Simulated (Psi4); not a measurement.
# SnCl2 (SMILES [Cl][Sn][Cl]) at HF/STO-3G

Aim: the vertical singlet–triplet gap of SnCl2 at HF/STO-3G, from 2 runs. 

The calculation is run with Psi4 1.11.

1 further run of the same task is left out (set aside as unsound or not needed).

**1. The structure to begin with**

The species is SnCl2 (3 atoms), meant as a singlet with charge 0. SMILES: `[Cl][Sn][Cl]`. Geometry: relaxed at PBE0-D4/def2-TZVP.

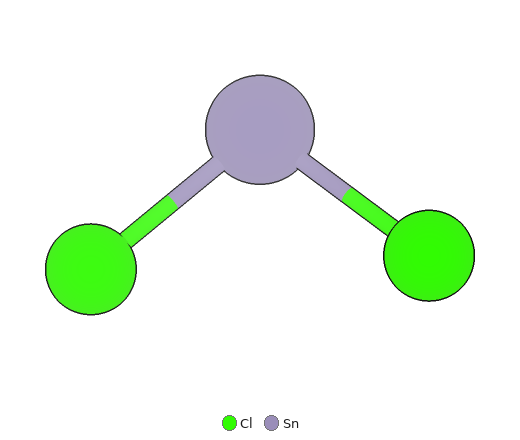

Viewed from a chosen angle; chlorine green, tin purple.

**2. The energy at HF/STO-3G**

File cl2sn.py:

```python
import psi4

psi4.set_memory('1600 MB')
psi4.set_num_threads(1)
psi4.core.set_output_file('run.log', False)

m = psi4.geometry("""
Cl     1.154200     1.220700     0.756000
Sn    -0.796900     0.518900    -0.376600
Cl    -0.368200    -1.804500    -0.392600
symmetry c1
no_reorient
no_com
""")

psi4.set_options(dict(puream=True, e_convergence=1e-09, d_convergence=1e-08, scf_type='pk'))

energy_value, wavefunction = psi4.energy("hf/STO-3G", molecule=m, return_wfn=True)
psi4.oeprop(wavefunction, "QUADRUPOLE", "LOWDIN_CHARGES", "DIPOLE", title="HF")
print('E =', round(energy_value, 9))
```

Run with:

```sh
python cl2sn.py
```

run.log:

```text
[...]
  Running in c1 symmetry.
[...]
  Nuclear repulsion =  423.522351631450306
[...]
  Multiplicity = 1
[...]
  Nalpha       = 42
  Nbeta        = 42
[...]
    Number of basis functions: 45
[...]
   @RHF iter   1: -6872.51307619573981   -3.17420e+00   7.38330e-03 DIIS/ADIIS
[...]
   @RHF iter   9: -6872.58802421049313   -3.63798e-12   2.08842e-09 DIIS
[...]
    Orbital Energies [Eh]
    ---------------------
    Doubly Occupied:
       1A   -1029.950708     2A   -153.583747     3A   -145.413046
       4A   -145.412601     5A   -145.412336     6A   -103.603473
       7A   -103.603463     8A    -29.662635     9A    -26.645577
      10A    -26.644050    11A    -26.642674    12A    -18.247827
      13A    -18.247690    14A    -18.246476    15A    -18.244844
      16A    -18.244781    17A    -10.300773    18A    -10.300492
      19A     -7.743700    20A     -7.743364    21A     -7.739733
      22A     -7.739669    23A     -7.739289    24A     -7.739179
      25A     -4.878682    26A     -3.634497    27A     -3.628986
      28A     -3.622748    29A     -0.998496    30A     -0.997380
      31A     -0.953203    32A     -0.948080    33A     -0.942846
      34A     -0.941004    35A     -0.913324    36A     -0.508458
[...]
  @RHF Final Energy: -6872.58802421049313
   => Energetics <=
    Nuclear Repulsion Energy =            423.5223516314503058
    One-Electron Energy =              -10352.1797336256095150
    Two-Electron Energy =                3056.0693577836655095
    Total Energy =                      -6872.5880242104931312
[...]
 Multipole Moments:
 ------------------------------------------------------------------------------------
     Multipole            Electronic (a.u.)      Nuclear  (a.u.)        Total (a.u.)
 ------------------------------------------------------------------------------------
 L = 1.  Multiply by 2.5417464519 to convert [e a0] to [Debye]
 Dipole X            :         48.9095503          -50.0456170           -1.1360666
 Dipole Y            :        -29.5000103           30.2741684            0.7741582
 Dipole Z            :         23.3761558          -23.9091929           -0.5330371
 Magnitude           :                                                    1.4744819
 L = 2.  Multiply by 1.3450342976 to convert [e a0^2] to [Debye ang]
 Quadrupole XX       :       -238.7589944          202.4944152          -36.2645792
 Quadrupole XY       :        -54.4385147           52.0352704           -2.4032443
[...]
```

The script printed:

```text
E = -6872.58802421
```

Wall time 1.3 s (1 thread of Intel Xeon 6975P-C (Granite Rapids), shared host); peak memory 0.19 GiB.

**3. The triplet: energy and forces at UHF/STO-3G**

File job.json:

```json
{
 "schema_name": "qcschema_input",
 "schema_version": 1,
 "molecule": {
  "schema_name": "qcschema_molecule",
  "schema_version": 2,
  "symbols": ["Cl", "Sn", "Cl"],
  "geometry": [2.18112189, 2.30678868, 1.42863295, -1.50592275, 0.98057889, -0.71167086, -0.69579716, -3.41001079, -0.74190648],
  "molecular_charge": 0,
  "molecular_multiplicity": 3,
  "fix_symmetry": "c1",
  "fix_com": true,
  "fix_orientation": true
 },
 "driver": "gradient",
 "model": {
  "method": "hf",
  "basis": "STO-3G"
 },
 "keywords": {
  "reference": "uhf",
  "puream": true,
  "e_convergence": 1e-09,
  "d_convergence": 1e-08,
  "scf_type": "pk",
  "maxiter": 200,
  "scf_properties": ["MULLIKEN_CHARGES", "MAYER_INDICES", "DIPOLE"]
 }
}
```

Run with:

```sh
psi4 --qcschema job.json -n 1 --memory 1600MB
```

stdout:

```text
[...]
  Running in c1 symmetry.
[...]
  Nuclear repulsion =  423.522351830074967
[...]
  Multiplicity = 3
[...]
  Nalpha       = 43
  Nbeta        = 41
[...]
    Number of basis functions: 45
[...]
   @UHF iter   1: -6872.41639006678815   -3.07751e+00   7.95198e-03 DIIS/ADIIS
[...]
   @UHF iter  12: -6872.53626240311496    0.00000e+00   1.12669e-09 DIIS
[...]
   @S^2 Observed:                2.003156115E+00
[...]
    Orbital Energies [Eh]
    ---------------------
    Alpha Occupied:
       1A   -1029.932888     2A   -153.565001     3A   -145.394761
       4A   -145.394194     5A   -145.393848     6A   -103.605724
       7A   -103.605716     8A    -29.644857     9A    -26.627368
      10A    -26.627104    11A    -26.626392    12A    -18.228594
      13A    -18.228247    14A    -18.227971    15A    -18.227838
      16A    -18.227536    17A    -10.300479    18A    -10.300196
      19A     -7.744304    20A     -7.744061    21A     -7.739393
      22A     -7.739330    23A     -7.738878    24A     -7.738861
      25A     -4.866629    26A     -3.620380    27A     -3.618888
      28A     -3.618143    29A     -0.990824    30A     -0.985711
      31A     -0.938809    32A     -0.934198    33A     -0.933995
      34A     -0.922661    35A     -0.907967    36A     -0.539982
[...]
  @UHF Final Energy: -6872.53626240311496
   => Energetics <=
    Nuclear Repulsion Energy =            423.5223518300749674
    One-Electron Energy =              -10353.0368876174597972
    Two-Electron Energy =                3056.9782733842694142
    Total Energy =                      -6872.5362624031149608
  UHF NO Occupations:
  HONO-2 :   41  A 1.9991955
  HONO-1 :   42  A 1.0000000
[...]
 Multipole Moments:
 ------------------------------------------------------------------------------------
     Multipole            Electronic (a.u.)      Nuclear  (a.u.)        Total (a.u.)
 ------------------------------------------------------------------------------------
 L = 1.  Multiply by 2.5417464519 to convert [e a0] to [Debye]
 Dipole X            :         48.2634049          -50.0456171           -1.7822122
 Dipole Y            :        -29.0597503           30.2741686            1.2144183
 Dipole Z            :         23.0729824          -23.9091930           -0.8362107
 Magnitude           :                                                    2.3130803
[...]
  Mulliken Charges: (a.u.)
   Center  Symbol    Alpha    Beta     Spin     Total
       1    CL     8.73583  8.67907  0.05676 -0.41490
       2    SN    25.52834 23.64186  1.88648  0.82980
       3    CL     8.73583  8.67907  0.05676 -0.41490
   Total alpha = 43.00000, Total beta = 41.00000, Total charge = -0.00000
  Mayer Bond Indices:
  Total Bond Index:
  Irrep: 1 Size: 3 x 3
[...]
  -Total Gradient:
     Atom            X                  Y                   Z
    ------   -----------------  -----------------  -----------------
       1        0.012226434697    -0.003622859944     0.006239947940
       2       -0.020925600562     0.014265655182    -0.009817533786
       3        0.008699165056    -0.010642794778     0.003577585415
[...]
```

The result, in JSON:

```text
{
 "driver": "gradient",
 "model": {
  "method": "hf",
  "basis": "STO-3G"
 },
 "success": true,
 "return_result": [0.01222643469709142, -0.003622859944284247, 0.006239947940090945, -0.020925600562425734, 0.014265655181706083, -0.009817533785640375, 0.00869916505581848, -0.010642794778255249, 0.0035775854146774307],
 "properties": {
  "calcinfo_nbasis": 45,
  "calcinfo_nmo": 45,
  "calcinfo_nalpha": 43,
  "calcinfo_nbeta": 41,
  "calcinfo_natom": 3,
  "nuclear_repulsion_energy": 423.52235183007497,
  "return_energy": -6872.536262403115,
  "return_gradient": [0.01222643469709142, -0.003622859944284247, 0.006239947940090945, -0.020925600562425734, 0.014265655181706083, -0.009817533785640375, 0.00869916505581848, -0.010642794778255249, 0.0035775854146774307],
  "scf_one_electron_energy": -10353.03688761746,
  "scf_two_electron_energy": 3056.9782733842694,
  "scf_dipole_moment": [-1.7822121798926673, 1.2144183270448003, -0.8362106545849315],
  "scf_total_energy": -6872.536262403115,
  "scf_total_gradient": [0.01222643469709142, -0.003622859944284247, 0.006239947940090945, -0.020925600562425734, 0.014265655181706083, -0.009817533785640375, 0.00869916505581848, -0.010642794778255249, 0.0035775854146774307],
  "scf_iterations": 12
 }
}
```

Wall time 2 s (1 thread of Intel Xeon 6975P-C (Granite Rapids), shared host); peak memory 0.2 GiB.

**4. Results**

Level: HF/STO-3G.

| quantity | value |
| --- | --- |
| singlet: total energy | -6872.58802 Eh |
| singlet: dipole moment | 3.75 D |
| singlet: HOMO energy | -7.10 eV |
| singlet: LUMO energy | 2.76 eV |
| singlet: HOMO–LUMO gap | 9.86 eV |
| triplet: total energy | -6872.53626 Eh |
| triplet: dipole moment | 5.88 D |
| triplet: HOMO energy (highest over α and β) | -5.71 eV |
| triplet: LUMO energy (lowest over α and β) | 1.40 eV |
| triplet: ⟨S²⟩ | 2.003 |
| triplet: largest force on an atom | 1.397 eV/Å |
| vertical energy of the triplet above the singlet | 1.409 eV |

At this shape the triplet lies 1.41 eV (136 kJ/mol) above the singlet. In a minimal basis such a difference can be off by several eV, whatever the method. Relativity is left out (singlet) although the molecule holds a heavy atom. Relativity is left out (triplet) although the molecule holds a heavy atom.
